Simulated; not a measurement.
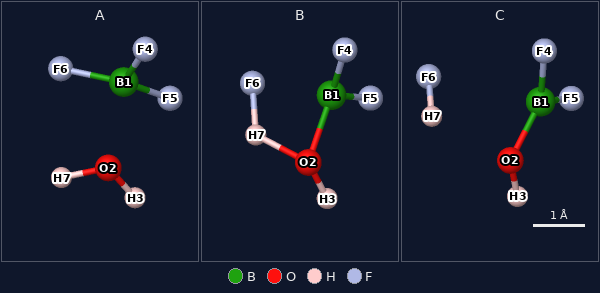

3 geometries from a converged minimum-energy path of BH2OF3, shuffled. A ball-and-stick model, seen at a tilt.

These are results of RKS B3LYP/6-31G* in the program, not measurements. Set-up: 5 movable images; climbing image; force threshold 0.05 eV/Å; iteration limit 60; starting path through a guess of the saddle point.

Q: Which frame is the top of the path?

A: B. In order along the path, whose images run from 0 to 6: C (image 1, +2.8 kJ/mol), B (image 3, +47.7 kJ/mol), A (image 6, −52.1 kJ/mol). Breaking: B1–O2 (1.37 → 1.50 at the top → 1.86 Å), F6–H7 (0.94 → 1.12 at the top → 2.34 Å). Forming: B1–F6 (2.68 → 1.66 at the top → 1.35 Å), O2–H7 (1.93 → 1.30 at the top → 0.97 Å).

Time and hardware: of two timed runs behind this, the shorter needed 75 s of wall time and the longer 1.8 min, on one thread of Arm Neoverse V1. The hosts were shared, so the times are rough. The program was a development build.
